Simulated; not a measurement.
# Relaxation around Li on the B site in BN

Li on the B site in BN, a crystal with space group P6₃mc: neutral, in a supercell of 128 atoms. The atoms were relaxed with r²SCAN.

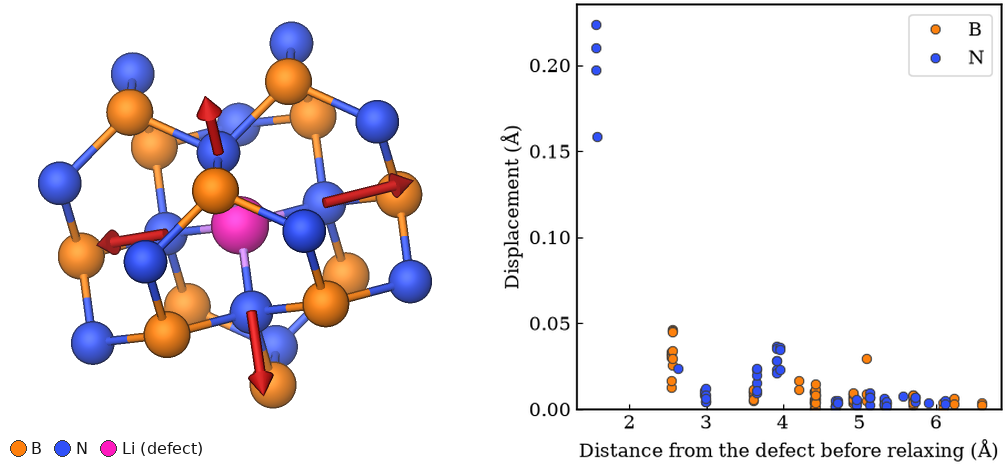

Left: the surroundings of the defect before relaxing, with arrows 7 times as long as the displacements. Right: how far each other atom moves.

The nearest neighbours of the Li atom are four N. Their distance from it grows from 1.56 to 1.76 Å on average. They don't all do so alike: afterwards they lie between 1.73 and 1.79 Å away. The largest displacement of another atom is 0.22 Å; beyond 4.9 Å, half the shortest distance between a defect and its periodic image, no atom moves by more than 0.03 Å.

Cost of the run (relaxation of atoms, r2SCAN, LiB63N64, 128 atoms, k-mesh 1×1×1, cutoff 500 eV): 4.6 min of wall time on 4 threads of Arm Neoverse V2, shared host.
